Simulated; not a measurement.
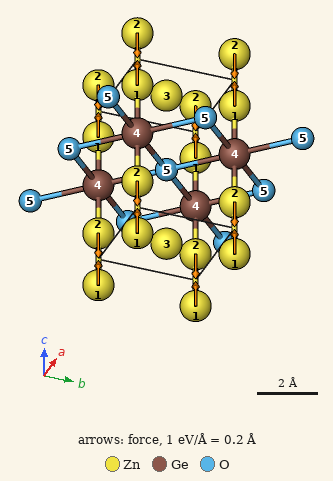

Starting geometry of solid Zn₃GeO (a generated structure, set up in P4/mmm) (coarse preliminary run) with the computed forces as orange arrows. A ball-and-stick model of the cell of the calculation, seen from a free direction.

Method: DFT PBE, scalar-relativistic, plane waves, PAW.

Input
```yaml
crystal:
  lattice:
    - [3.4999638, 0.0, 0.0]
    - [0.0, 3.4999638, 0.0]
    - [0.0, 0.0, 5.86261829]
  atoms:
    - { symbol: Zn, position: [0.0, 0.0, 0.82544584] }
    - { symbol: Zn, position: [0.0, 0.0, 0.17455416] }
    - { symbol: Zn, position: [0.5, 0.5, 0.0] }
    - { symbol: Ge, position: [0.0, 0.0, 0.5] }
    - { symbol: O, position: [0.5, 0.5, 0.5] }
basis:
  ecutwfc: 420
kpoints:
  mp_grid: { grid: [6, 6, 4] }
hamiltonian:
  xc: pbe
scf:
  occupations: { method: gaussian, width: 0.1 }
  lower_state_search: "off"
output:
  forces: true
  stress: true
  eigenvalues: true
relax:
  adjacent_minimum: "off"
  f_tol: 0.04
  max_steps: 70
  cell: { stress_tol: 0.4 }
```

Launched with:
```bash
dft run input.yaml --threads 1 --pin off --max-ram 2560MiB --backend cpu --events-out ev --progress --plain --runs-dir out
```

Question: What follows when this structure is relaxed?

Answer: It isn't relaxed: the largest force vector, on Zn atoms, is 5.02 eV/Å. Measured relative to the changing cell, the final displacements run against the starting forces (cosine between the two patterns −1.00). After 13 accepted moves (17 points after the start) the energy has fallen by 5.181 eV per cell of the calculation. Largest force component: 5 eV/Å at the start, 0.0044 eV/Å at the end. Pressure: 32.63 GPa at the start and −0.02 GPa at the end. The line search rejected the trial step at point 6 of the run, counted from 0. At 3 points the geometry stayed and the basis and grid were re-selected for the new cell (energy shift of 0.306 eV per cell of the calculation at most each time). The largest moves relative to the cell, 0.13 Å, are those of Zn1 and Zn2. Zn2 goes along +c. O and Ge stay in place. The volume changes by +7.1 %, with a = b 3.500 → 3.061 Å (−12.6 %), c 5.863 → 8.208 Å (+40.0 %). Some distances before and after: Zn1–Zn2 2.047 → 3.125 Å, Zn1–Ge4 1.908 → 2.542 Å, Ge4–O5 2.475 → 2.164 Å. Near contacts open: Zn1–Zn2 (2.05 → 3.12 Å). The space group stays P4/mmm (No. 123). Cost: 3.1 min on 1 thread of Arm Neoverse N1, on a shared host, peak memory 0.39 GiB.
